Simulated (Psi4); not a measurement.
**C2H4Br2 (1,2-dibromoethane) at wB97X/def2-SVP**

Aim: the vertical singlet–triplet gap of C2H4Br2 (1,2-dibromoethane) at wB97X/def2-SVP, from 2 runs. 

The results are computed with Psi4 1.11.

1 further run of the same task is left out (set aside as unsound or not needed).

### 1 Starting point

The species is C2H4Br2 (8 atoms), meant as a singlet with charge 0. As SMILES, `BrCCBr`. The coordinates come from a PBE0-D4/def2-TZVP relaxation. This is a higher conformer, about 8 kJ/mol above the lowest found by a separate search.

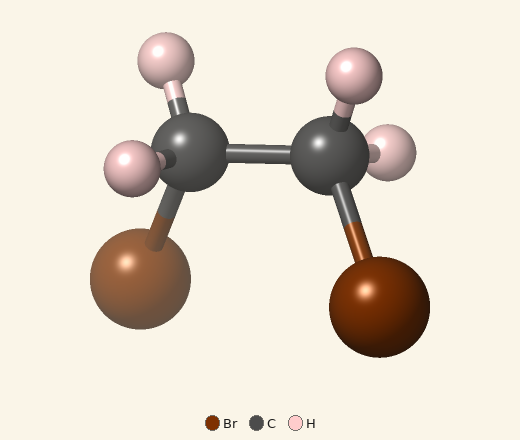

Viewed from a chosen angle; bromine brown, carbon dark grey, hydrogen pink.

### 2 Energy and forces at wB97X/def2-SVP

The input, input.json:

```json
{
 "schema_name": "qcschema_input",
 "schema_version": 1,
 "molecule": {
  "schema_name": "qcschema_molecule",
  "schema_version": 2,
  "symbols": ["Br", "C", "C", "Br", "H", "H", "H", "H"],
  "geometry": [-4.03815576, 0.38304749, -1.26762828, -0.85888052, 1.13855999, 0.38626002, 1.20659013, -0.67803373, -0.3050018, 0.65649086, -4.04250213, 1.03330224, -0.34411913, 3.03754577, -0.22657816, -1.23588089, 1.145363, 2.40694416, 1.40538932, -0.88174621, -2.34061478, 2.99086954, -0.03703863, 0.5022892],
  "molecular_charge": 0,
  "molecular_multiplicity": 1,
  "fix_symmetry": "c1",
  "fix_com": true,
  "fix_orientation": true
 },
 "driver": "gradient",
 "model": {
  "method": "wb97x",
  "basis": "def2-SVP"
 },
 "keywords": {
  "reference": "rks",
  "puream": true,
  "e_convergence": 1e-09,
  "d_convergence": 1e-08,
  "scf_type": "pk",
  "dft_radial_points": 99,
  "dft_spherical_points": 590,
  "scf_properties": ["LOWDIN_CHARGES", "DIPOLE", "QUADRUPOLE"]
 }
}
```

Started as:

```console
$ psi4 --qcschema input.json -n 1 --memory 1600MB
```

stdout:

```text
[...]
  Running in c1 symmetry.
[...]
  Nuclear repulsion =  454.333054278565953
[...]
  Multiplicity = 1
[...]
  Nalpha       = 43
  Nbeta        = 43
[...]
    Number of basis functions: 112
[...]
   @RKS iter   1: -5225.78948734544883   -2.69201e+00   1.59256e-02 DIIS/ADIIS
[...]
   @RKS iter  11: -5226.28730250215358   -1.72804e-11   5.55699e-09 DIIS
[...]
    Orbital Energies [Eh]
    ---------------------
    Doubly Occupied:
       1A   -482.557721     2A   -482.557708     3A    -62.468599
       4A    -62.468588     5A    -56.302256     6A    -56.302247
       7A    -56.298287     8A    -56.298279     9A    -56.298221
      10A    -56.298206    11A    -10.341931    12A    -10.341843
      13A     -8.775707    14A     -8.775694    15A     -6.613325
      16A     -6.613323    17A     -6.599245    18A     -6.599244
      19A     -6.598971    20A     -6.598969    21A     -2.737280
      22A     -2.737277    23A     -2.733569    24A     -2.733568
      25A     -2.733349    26A     -2.733349    27A     -2.722360
      28A     -2.722359    29A     -2.722358    30A     -2.722357
      31A     -0.983505    32A     -0.916412    33A     -0.837838
      34A     -0.735755    35A     -0.602893    36A     -0.589937
[...]
  @RKS Final Energy: -5226.28730250215358
   => Energetics <=
    Nuclear Repulsion Energy =            454.3330542785659532
    One-Electron Energy =               -8175.5570804080853122
    Two-Electron Energy =                2648.1315827469279611
    DFT Exchange-Correlation Energy =    -153.1948591195621248
    Empirical Dispersion Energy =           0.0000000000000000
    VV10 Nonlocal Energy =                  0.0000000000000000
    Total Energy =                      -5226.2873025021535796
[...]
 Multipole Moments:
 ------------------------------------------------------------------------------------
     Multipole            Electronic (a.u.)      Nuclear  (a.u.)        Total (a.u.)
 ------------------------------------------------------------------------------------
 L = 1.  Multiply by 2.5417464519 to convert [e a0] to [Debye]
 Dipole X            :        114.1199175         -113.4557550            0.6641625
 Dipole Y            :        122.7873373         -122.0536309            0.7337063
 Dipole Z            :          7.4280145           -7.3718217            0.0561929
 Magnitude           :                                                    0.9912590
 L = 2.  Multiply by 1.3450342976 to convert [e a0^2] to [Debye ang]
 Quadrupole XX       :       -649.7333070          611.5463289          -38.1869780
 Quadrupole XY       :        162.5892991         -161.6102486            0.9790506
[...]
  -Total Gradient:
     Atom            X                  Y                   Z
    ------   -----------------  -----------------  -----------------
       1       -0.000998525913    -0.000276792473    -0.000709100086
       2        0.007334249368     0.002019858398     0.006519410130
       3        0.001791565139     0.008017129826    -0.005779060818
       4       -0.000226612199    -0.001058575514     0.000598568952
       5       -0.001902653369    -0.005459236320     0.000804054635
       6        0.000186354458    -0.000469193114    -0.006700453540
       7       -0.000995805967    -0.000419141621     0.006687640869
       8       -0.005191537927    -0.002357324461    -0.001421319002
[...]
```

The result, in JSON:

```text
{
 "driver": "gradient",
 "model": {
  "method": "wb97x",
  "basis": "def2-SVP"
 },
 "success": true,
 "return_result": [-0.0009985259129906832, -0.0002767924730979997, -0.0007091000860274185, 0.007334249368395433, 0.002019858398276085, 0.006519410130019538, 0.0017915651387759614, 0.008017129826205303, -0.005779060817989983, -0.00022661219934463905, -0.0010585755141622744, 0.0005985689523160878, -0.001902653368685621, -0.005459236319556443, 0.0008040546348399499, 0.00018635445821387625, -0.0004691931136816718, -0.006700453540382734, -0.0009958059666097252, -0.000419141620858942, 0.006687640869480815, -0.005191537926652279, -0.0023573244613220995, -0.0014213190017680621],
 "properties": {
  "calcinfo_nbasis": 112,
  "calcinfo_nmo": 112,
  "calcinfo_nalpha": 43,
  "calcinfo_nbeta": 43,
  "calcinfo_natom": 8,
  "nuclear_repulsion_energy": 454.33305427856595,
  "return_energy": -5226.287302502154,
  "return_gradient": [-0.0009985259129906832, -0.0002767924730979997, -0.0007091000860274185, 0.007334249368395433, 0.002019858398276085, 0.006519410130019538, 0.0017915651387759614, 0.008017129826205303, -0.005779060817989983, -0.00022661219934463905, -0.0010585755141622744, 0.0005985689523160878, -0.001902653368685621, -0.005459236319556443, 0.0008040546348399499, 0.00018635445821387625, -0.0004691931136816718, -0.006700453540382734, -0.0009958059666097252, -0.000419141620858942, 0.006687640869480815, -0.005191537926652279, -0.0023573244613220995, -0.0014213190017680621],
  "scf_one_electron_energy": -8175.557080408085,
  "scf_two_electron_energy": 2648.131582746928,
  "scf_xc_energy": -153.19485911956212,
  "scf_dipole_moment": [0.6641624901923251, 0.7337063419263075, 0.05619288063685701],
  "scf_total_energy": -5226.287302502154,
  "scf_total_gradient": [-0.0009985259129906832, -0.0002767924730979997, -0.0007091000860274185, 0.007334249368395433, 0.002019858398276085, 0.006519410130019538, 0.0017915651387759614, 0.008017129826205303, -0.005779060817989983, -0.00022661219934463905, -0.0010585755141622744, 0.0005985689523160878, -0.001902653368685621, -0.005459236319556443, 0.0008040546348399499, 0.00018635445821387625, -0.0004691931136816718, -0.006700453540382734, -0.0009958059666097252, -0.000419141620858942, 0.006687640869480815, -0.005191537926652279, -0.0023573244613220995, -0.0014213190017680621],
  "scf_iterations": 11
 }
}
```

It took 31 s on 1 thread of AMD EPYC 9R45 (Zen 5), shared host; peak memory 0.8 GiB.

### 3 The triplet: the energy at U-wB97X/def2-SVP

The input, run.py:

```python
import psi4

psi4.set_memory('1600 MB')
psi4.set_num_threads(1)
psi4.set_output_file('psi4.out', False)

molecule = psi4.geometry("""
0 3
Br
C 1 1.938114
C 2 1.500852 1 112.95336
Br 3 1.938069 2 112.95135 1 -68.77717
H 2 1.090503 3 109.62305 4 173.49117
H 2 1.087757 5 109.57881 3 123.34472
H 3 1.08768 2 112.04264 6 171.99443
H 3 1.090445 7 109.57701 2 -121.90892
symmetry c1
""")

psi4.set_options({
    'basis': 'def2-SVP',
    'reference': 'uks',
    'puream': True,
    'e_convergence': 1e-09,
    'd_convergence': 1e-08,
    'scf_type': 'pk',
    'dft_radial_points': 99,
    'dft_spherical_points': 590,
    'maxiter': 200,
})

e, wfn = psi4.energy("wb97x", molecule=molecule, return_wfn=True)
psi4.oeprop(wfn, "MULLIKEN_CHARGES", "LOWDIN_CHARGES", "DIPOLE")
print('E =', round(e, 9))
for k, v in sorted(psi4.core.scalar_variables().items()):
    print(f'{k:45s} {v:18.10f}')
```

Started as:

```console
$ python run.py
```

psi4.out:

```text
[...]
  Running in c1 symmetry.
[...]
  Nuclear repulsion =  454.333000506372798
[...]
  Multiplicity = 3
[...]
  Nalpha       = 44
  Nbeta        = 42
[...]
    Number of basis functions: 112
[...]
   @UKS iter   1: -5225.54615829206250   -2.44868e+00   1.58038e-02 DIIS/ADIIS
[...]
   @UKS iter  35: -5226.04460799640674   -4.54747e-12   6.41752e-09 DIIS
[...]
   @S^2 Observed:                2.007207920E+00
[...]
    Orbital Energies [Eh]
    ---------------------
    Alpha Occupied:
       1A   -482.586032     2A   -482.586005     3A    -62.495954
       4A    -62.495928     5A    -56.329222     6A    -56.329195
       7A    -56.327860     8A    -56.327832     9A    -56.325065
      10A    -56.325041    11A    -10.296870    12A    -10.296761
      13A     -8.803546    14A     -8.803520    15A     -6.636745
      16A     -6.636720    17A     -6.634028    18A     -6.634004
      19A     -6.624739    20A     -6.624716    21A     -2.763143
      22A     -2.763118    23A     -2.762949    24A     -2.762921
      25A     -2.755834    26A     -2.755809    27A     -2.754011
      28A     -2.753987    29A     -2.752247    30A     -2.752224
      31A     -0.985346    32A     -0.940718    33A     -0.847368
      34A     -0.728797    35A     -0.590483    36A     -0.581126
[...]
  @UKS Final Energy: -5226.04460799640674
   => Energetics <=
    Nuclear Repulsion Energy =            454.3330005063727981
    One-Electron Energy =               -8174.0913702364978235
    Two-Electron Energy =                2646.9059174095500566
    DFT Exchange-Correlation Energy =    -153.1921556758313159
    Empirical Dispersion Energy =           0.0000000000000000
    VV10 Nonlocal Energy =                  0.0000000000000000
    Total Energy =                      -5226.0446079964067394
[...]
 Multipole Moments:
 ------------------------------------------------------------------------------------
     Multipole            Electronic (a.u.)      Nuclear  (a.u.)        Total (a.u.)
 ------------------------------------------------------------------------------------
 L = 1.  Multiply by 2.5417464519 to convert [e a0] to [Debye]
 Dipole X            :         -5.4007634            5.7170768            0.3163134
 Dipole Y            :         -3.0773156            3.2573918            0.1800762
 Dipole Z            :         -7.2660576            7.6919362            0.4258786
 Magnitude           :                                                    0.5602269
[...]
  Mulliken Charges: (a.u.)
   Center  Symbol    Alpha    Beta     Spin     Total
       1    BR    17.87719 17.14884  0.72835 -0.02603
       2     C     3.15797  2.92277  0.23520 -0.08075
       3     C     3.15796  2.92274  0.23523 -0.08070
       4    BR    17.87723 17.14872  0.72850 -0.02595
       5     H     0.46549  0.46020  0.00529  0.07431
       6     H     0.49933  0.46826  0.03106  0.03241
       7     H     0.49933  0.46827  0.03106  0.03240
       8     H     0.46550  0.46020  0.00530  0.07430
   Total alpha = 44.00000, Total beta = 42.00000, Total charge =  0.00000
[...]
```

The script printed:

```text
E = -5226.044607996
CURRENT ENERGY                                  -5226.0446079964
CURRENT REFERENCE ENERGY                        -5226.0446079964
DD SOLVATION ENERGY                                 0.0000000000
DFT FUNCTIONAL TOTAL ENERGY                     -5226.0446079964
DFT TOTAL ENERGY                                -5226.0446079964
DFT VV10 ENERGY                                     0.0000000000
DFT XC ENERGY                                    -153.1921556758
GRID ELECTRONS ALPHA                               43.9999986079
GRID ELECTRONS BETA                                41.9999992812
GRID ELECTRONS TOTAL                               85.9999978891
NUCLEAR REPULSION ENERGY                          454.3330005064
ONE-ELECTRON ENERGY                             -8174.0913702365
PCM POLARIZATION ENERGY                             0.0000000000
PE ENERGY                                           0.0000000000
SCF ITERATION ENERGY                            -5226.0446079964
SCF ITERATIONS                                     35.0000000000
SCF TOTAL ENERGY                                -5226.0446079964
TWO-ELECTRON ENERGY                              2646.9059174096
XC GRID RADIAL POINTS                              99.0000000000
XC GRID SPHERICAL POINTS                          590.0000000000
XC GRID TOTAL POINTS                           432043.0000000000
```

Run time: 67 s. Hardware: 1 thread of AMD EPYC 9R45 (Zen 5), shared host; peak memory 0.81 GiB.

### 4 Outcome

Level: wB97X/def2-SVP.

```
                                        quantity           value
                           singlet: total energy  -5226.28730 Eh
                          singlet: dipole moment          2.52 D
                            singlet: HOMO energy       -10.11 eV
                            singlet: LUMO energy         2.13 eV
                          singlet: HOMO–LUMO gap        12.24 eV
               singlet: largest force on an atom      0.516 eV/Å
                           triplet: total energy  -5226.04461 Eh
                          triplet: dipole moment          1.42 D
     triplet: HOMO energy (highest over α and β)        -3.73 eV
                                   triplet: ⟨S²⟩           2.007
vertical energy of the triplet above the singlet        6.604 eV
```

**Reading.** At this shape the triplet lies 6.60 eV (152 kcal/mol) above the singlet. The largest force (singlet) is 0.52 eV/Å: the shape isn't a stationary point for this species at this level.
